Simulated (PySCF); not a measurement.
Frequency calculation, with input and output: SiH$_{3}$OF

The run: frequency calculation of SiH$_{3}$OF. Method and program: RKS PBE0-D4/def2-TZVP, density fitting (PySCF 2.14.0).

The geometry comes from this level: PBE0-D4/def2-TZVP.

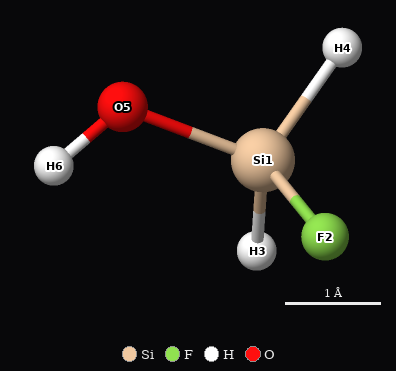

*The input geometry (ball-and-stick view, seen at a tilt; atoms are numbered from 1 in the order of the input).*

### Input file
```python
import json, numpy as np
from pyscf import gto, scf, dft, mp, cc
EV, BOHR = 27.211386245988, 0.529177210903
mol = gto.M(atom="""
Si 0.279722 0.092204 0.953527
F 1.576752 0.140490 0.024103
H -0.348717 -1.226697 0.706617
H -0.582252 1.235015 0.601150
O 0.678830 0.284646 2.521775
H 1.132990 -0.425095 2.977334
""", basis="def2-tzvp", charge=0, spin=0, max_memory=8670, verbose=0)
def mean_field(mol, dm=None):
    mf = dft.RKS(mol, xc="pbe0").density_fit()
    mf.conv_tol = 1e-9; mf.grids.level = 4
    mf.kernel(dm0=dm)
    if not mf.converged: mf = mf.newton().run(mf.mo_coeff, mf.mo_occ)
    assert mf.converged
    return mf
def d4(mol):
    from pyscf.dispersion.dftd4 import DFTD4Dispersion
    real = gto.M(atom=[(mol.atom_pure_symbol(i), mol.atom_coord(i)) for i in range(6)], unit='B', charge=mol.charge, spin=None, basis='def2-svp', verbose=0)
    r = DFTD4Dispersion(real, xc="pbe0", atm=True).get_dispersion(grad=True); return r["energy"], r["gradient"]
def energy_and_gradient(mol, dm=None):
    mf = mean_field(mol, dm); e, g = d4(mol)
    return mf, (mf.e_tot + e) * EV, (mf.nuc_grad_method().kernel()[:6] + g) * EV / BOHR
out = {}
from pyscf.hessian import thermo
mf = mean_field(mol); n = mol.natm; h = mf.Hessian().kernel(); x0 = mol.atom_coords()
for i in range(n):
    for a in range(3):
        g = []
        for s in (1, -1):
            x = x0.copy(); x[i, a] += s * 0.005; g.append(d4(mol.set_geom_(x, unit='B', inplace=False))[1])
        h[i, :, a, :] += (g[0] - g[1]) / 0.01
for i in range(n): h[i, i] -= h[i].sum(0)  # translational sum rule: the analytic Hessian lacks the grid's response
w = thermo.harmonic_analysis(mol, h, imaginary_freq=False)['freq_wavenumber']; r = w[w > 0] * 1.239842e-4; T = [298.15, 498.15, 698.15, 898.15]
print("Vibrations: " + " ".join(f"{a:.2f}" for a in w) + f" cm⁻¹, zero-point energy {r.sum() / 2:.6f} eV")
A = [r.sum() / 2 + 8.617333e-5 * t * np.log(1 - np.exp(-r / 8.617333e-5 / t)).sum() for t in T]
out.update(energy=(mf.e_tot + d4(mol)[0]) * EV, converged=True, hessian=(h.transpose(0, 2, 1, 3).reshape(3 * n, -1) * EV / BOHR**2).round(5).tolist(), temperatures=T, free_energy=A)
out['s2'] = mf.spin_square()[0]; out['nelec'] = mol.nelec
print(f"Total energy {out['energy']:.6f} eV, <S^2> {out['s2']:.4f}")
json.dump(out, open("out.json", "w"), default=float)
```

Run on 4 threads of Arm Neoverse V2, 23 GiB of memory available, shared host.

Launch command:
```bash
OMP_NUM_THREADS=4 python run.py
```

### Output
```
Vibrations: 240.17 334.55 645.61 758.94 832.42 873.83 915.49 967.10 986.86 2242.84 2288.01 3929.41 cm⁻¹, zero-point energy 0.930826 eV
Total energy -12687.692075 eV, <S^2> 0.0000
```

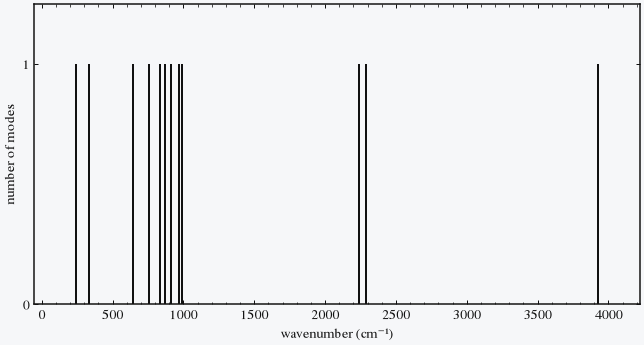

*Harmonic vibrational wavenumbers from the force constants; neighbouring modes closer than 17 cm⁻¹ are counted in one stick.*

12 modes from 240 to 3929 cm⁻¹, none imaginary.

### Results in brief

| quantity | value |
| --- | --- |
| outcome | converged |
| total energy | −12687.6921 eV |
| wall time | 56 s (CPU time 3.4 min) |
| peak memory | 1.5 GiB |
